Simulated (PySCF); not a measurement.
# C2H3O2 (SMILES [CH2]C(=O)O): UHF/6-31+G(d) (density fitting with cc-pvqz-jkfit, Cartesian functions, max memory mb 1860)

We compute the charge distribution of C2H3O2. The job is set up through a Python script.

Program for the calculation: PySCF 2.14.0.

## 1. The structure to begin with

C2H3O2: 7 atoms, total charge 0, spin state doublet. SMILES: `[CH2]C(=O)O`. The shape is that of a PBE0-D4/def2-TZVP optimisation. This is one conformer, not always the lowest.

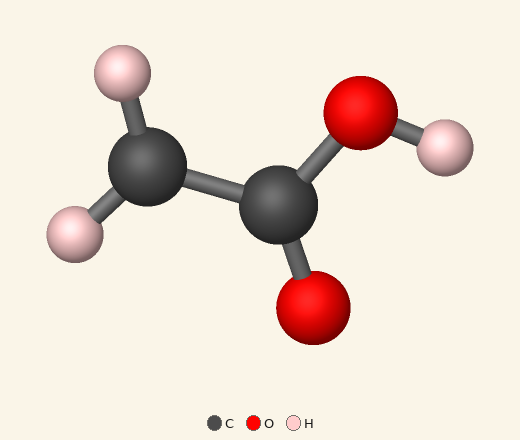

Viewed from a chosen angle; carbon dark grey, oxygen red, hydrogen pink.

## 2. Energy and one-electron properties at UHF/6-31+G(d) (density fitting with cc-pvqz-jkfit, Cartesian functions, max memory mb 1860)

Contents of input.py:

```python
from pyscf import gto, scf

system = gto.M(
    atom='''
C   -0.514300   0.928600   0.016900
C   -0.023600  -0.417400  -0.139200
O   -0.630900  -1.312700  -0.683900
O    1.205900  -0.593500   0.390500
H   -1.492200   1.160900  -0.377700
H    0.077200   1.684500   0.513800
H    1.439200  -1.518500   0.234100
''',
    spin=1,
    max_memory=1860,
    symmetry=True,
    basis='6-31+g*',
    verbose=3,
    cart=True,
)

myscf = scf.UHF(system)
myscf = myscf.density_fit(auxbasis='cc-pvqz-jkfit')
myscf.max_cycle = 100
myscf.kernel()

e_final = myscf.e_tot
print('E = %.10f Eh' % e_final)
dip = myscf.dip_moment()
pop, q = myscf.mulliken_pop()
quad = myscf.quad_moment()
```

Run with:

```console
$ OMP_NUM_THREADS=1 python input.py
```

The program printed:

```text
converged SCF energy = -227.191757139147  <S^2> = 0.79902145  2S+1 = 2.048435
E = -227.1917571391 Eh
Dipole moment(X, Y, Z, Debye):  0.75232,  1.47608,  0.78048
 ** Mulliken pop       alpha | beta **
pop of  0  C 1s        0.99815 | 0.99840
pop of  0  C 2s        0.34891 | 0.31870
pop of  0  C 3s        0.38647 | 0.26222
pop of  0  C 4s        0.00323 | -0.08952
pop of  0  C 2px       0.40637 | 0.29542
pop of  0  C 2py       0.38186 | 0.32126
pop of  0  C 2pz       0.47609 | 0.09049
pop of  0  C 3px       0.25546 | 0.15961
pop of  0  C 3py       0.15292 | 0.11162
pop of  0  C 3pz       0.35357 | 0.05054
pop of  0  C 4px       0.01161 | 0.00621
pop of  0  C 4py       0.00701 | 0.01402
pop of  0  C 4pz       0.01646 | -0.00158
pop of  0  C 3dxx      0.00869 | 0.01498
pop of  0  C 3dxy      0.00488 | 0.00534
pop of  0  C 3dxz      0.00185 | 0.00361
pop of  0  C 3dyy      0.00687 | 0.01598
pop of  0  C 3dyz      0.00222 | 0.00291
pop of  0  C 3dzz      0.00172 | -0.00964
pop of  1  C 1s        0.99862 | 0.99861
pop of  1  C 2s        0.33514 | 0.35661
pop of  1  C 3s        0.12575 | 0.15498
pop of  1  C 4s       -0.02034 | 0.03007
pop of  1  C 2px       0.28685 | 0.30983
pop of  1  C 2py       0.35277 | 0.38941
pop of  1  C 2pz       0.21267 | 0.28382
pop of  1  C 3px      -0.00854 | 0.01237
pop of  1  C 3py       0.02013 | 0.04292
pop of  1  C 3pz       0.06043 | 0.10626
pop of  1  C 4px       0.01644 | 0.01971
pop of  1  C 4py       0.02844 | 0.04311
pop of  1  C 4pz       0.01215 | 0.01698
pop of  1  C 3dxx      0.01529 | 0.01400
pop of  1  C 3dxy      0.01638 | 0.01529
pop of  1  C 3dxz      0.01340 | 0.01297
pop of  1  C 3dyy      0.02059 | 0.01963
pop of  1  C 3dyz      0.01298 | 0.00690
pop of  1  C 3dzz     -0.00395 | -0.00345
pop of  2  O 1s        0.99770 | 0.99780
pop of  2  O 2s        0.45964 | 0.44632
pop of  2  O 3s        0.50334 | 0.50111
pop of  2  O 4s        0.01413 | 0.01814
pop of  2  O 2px       0.52723 | 0.48489
pop of  2  O 2py       0.50228 | 0.48065
pop of  2  O 2pz       0.49608 | 0.34951
pop of  2  O 3px       0.31054 | 0.29941
pop of  2  O 3py       0.26628 | 0.26222
pop of  2  O 3pz       0.30692 | 0.25080
pop of  2  O 4px       0.01078 | 0.01498
pop of  2  O 4py      -0.00193 | 0.00084
pop of  2  O 4pz       0.00426 | 0.01128
pop of  2  O 3dxx      0.00192 | 0.00419
pop of  2  O 3dxy      0.00374 | 0.00445
pop of  2  O 3dxz      0.00188 | 0.00198
pop of  2  O 3dyy      0.00312 | 0.00673
pop of  2  O 3dyz      0.00339 | 0.00437
pop of  2  O 3dzz      0.00418 | 0.00055
pop of  3  O 1s        0.99761 | 0.99761
pop of  3  O 2s        0.45121 | 0.45243
pop of  3  O 3s        0.46761 | 0.46700
pop of  3  O 4s        0.01329 | 0.01074
pop of  3  O 2px       0.45811 | 0.45783
pop of  3  O 2py       0.46410 | 0.46497
pop of  3  O 2pz       0.52952 | 0.53413
pop of  3  O 3px       0.28024 | 0.27783
pop of  3  O 3py       0.30447 | 0.30454
pop of  3  O 3pz       0.35931 | 0.35749
pop of  3  O 4px      -0.00132 | -0.00145
pop of  3  O 4py      -0.00382 | -0.00156
pop of  3  O 4pz       0.01121 | 0.00991
pop of  3  O 3dxx      0.01059 | 0.01044
pop of  3  O 3dxy      0.00130 | 0.00141
pop of  3  O 3dxz      0.00319 | 0.00327
pop of  3  O 3dyy      0.01828 | 0.01822
pop of  3  O 3dyz      0.00133 | 0.00126
pop of  3  O 3dzz      0.00227 | 0.00245
pop of  4  H 1s        0.24121 | 0.27472
pop of  4  H 2s        0.08810 | 0.15068
pop of  5  H 1s        0.24109 | 0.27481
pop of  5  H 2s        0.08925 | 0.15076
pop of  6  H 1s        0.22316 | 0.22377
pop of  6  H 2s        0.01367 | 0.01596
In total            16.00000 | 15.00000
 ** Mulliken atomic charges   ( Nelec_alpha | Nelec_beta ) **
charge of  0C =     -0.39488  (     3.82433      2.57055 )
charge of  1C =      0.67477  (     2.49521      2.83002 )
charge of  2O =     -0.55571  (     4.41549      4.14023 )
charge of  3O =     -0.73700  (     4.36849      4.36850 )
charge of  4H =      0.24529  (     0.32931      0.42540 )
charge of  5H =      0.24408  (     0.33034      0.42558 )
charge of  6H =      0.52344  (     0.23683      0.23973 )
Traceless quadrupole moment (Debye*A):
```

Wall time 2.7 s (1 thread of Arm Neoverse V1, shared host); peak memory 0.15 GiB.

Atomic charges (e):

| atom | Mulliken |
| --- | --- |
| C1 | -0.395 |
| C2 | +0.675 |
| O3 | -0.556 |
| O4 | -0.737 |
| H5 | +0.245 |
| H6 | +0.244 |
| H7 | +0.523 |

## 3. Outcome

Level: UHF/6-31+G* (density fitting with cc-pvqz-jkfit, Cartesian functions, max memory mb 1860).

| quantity | value |
| --- | --- |
| total energy | -227.19176 Eh |
| dipole moment | 1.83 D |
| HOMO energy (highest over α and β) | -11.55 eV |
| LUMO energy (lowest over α and β) | 1.00 eV |
| ⟨S²⟩ | 0.799 |
